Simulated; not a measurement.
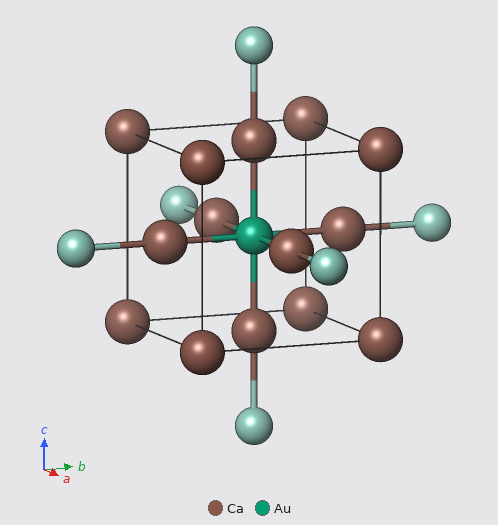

A ball-and-stick rendering, viewed slightly off an axis. Thin lines show the conventional unit cell, with boundary atoms drawn in all their periodic places. Periodic images bonded to atoms of the box are shown as well, in fainter colours.

Ca4Au, space group Pm-3m (No. 221), a = 5.804 Å, b = 5.804 Å, c = 5.804 Å, α = 90.00°, β = 90.00°, γ = 90.00°. Its origin is a random cell made by a generator, so it need not be a real form of the compound. Earlier steps of the study may have refined or changed the cell and positions. An electronic-structure calculation with the program was run on it.

This one geometry was computed with an electronic-structure code (DFT, plane waves, PAW) at three levels of theory: LDA, PBE with spin-orbit coupling and PBE.

### Which level gives the highest pressure at this volume, and what does that say about its equilibrium volume?

Highest: PBE with spin-orbit coupling (-0.1 GPa) and PBE (0.0 GPa), which points to the largest equilibrium volume. Lowest, with the smallest volume: LDA (-2.3 GPa). Levels within 0.5 GPa of each other can't be told apart.

### How does the band gap change with the level of theory?

All levels give a metal.

### Collect the results in a table.

| level | cutoff (eV) | k-mesh of the run's cell | gap (eV) | pressure (GPa) |
| --- | --- | --- | --- | --- |
| LDA | 420 | 8×8×8 | metal | -2.3 |
| PBE with spin-orbit coupling | 420 | 8×8×8 | metal | -0.1 |
| PBE | 420 | 8×8×8 | metal | 0.0 |

Gaps are taken on the k-mesh, the band path or extra points of each run.

Wall times with 5 atoms in the input: PBE single point, 66 s; LDA single point, 67 s; PBE single point with spin-orbit coupling, 4.1 min. They ran on one thread of Arm Neoverse V2. Launch command: `dft run input.yaml --threads 1 --pin off --max-ram 2560MiB --backend cpu --events-out ev --progress --plain --runs-dir out`. This isn't a like-for-like benchmark. The hosts were shared with other jobs. The program was a development build.
